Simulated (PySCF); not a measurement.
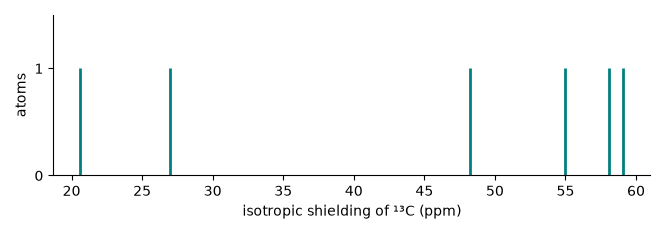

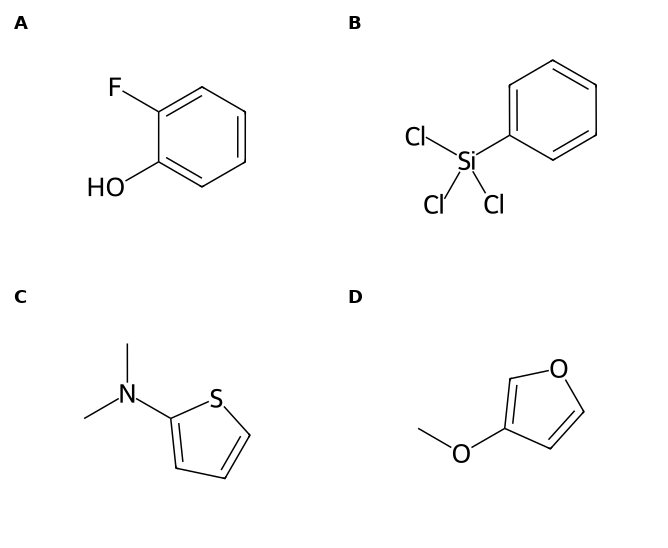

The sticks are computed shieldings of one of the molecules, for one fixed geometry (PBE0-D3(BJ)/def2-SVP) with near-equal lines merged to their mean. Low shielding means a high chemical shift. Method: GIAO B3LYP/pcSseg-1 NMR shielding, non-relativistic, gas phase (PySCF 2.14.0).

### Match the spectrum to a structure.

A, `Oc1ccccc1F`. Its 6 C atoms give lines at 20.6, 27.0, 48.3, 55.0, 58.1, 59.1 ppm.

Run times: 4 timed runs behind this (B3LYP/pcSseg-1 NMR shielding; inputs of 13 to 17 atoms) needed 14 to 42 s of wall time each, on one thread (processor not recorded).
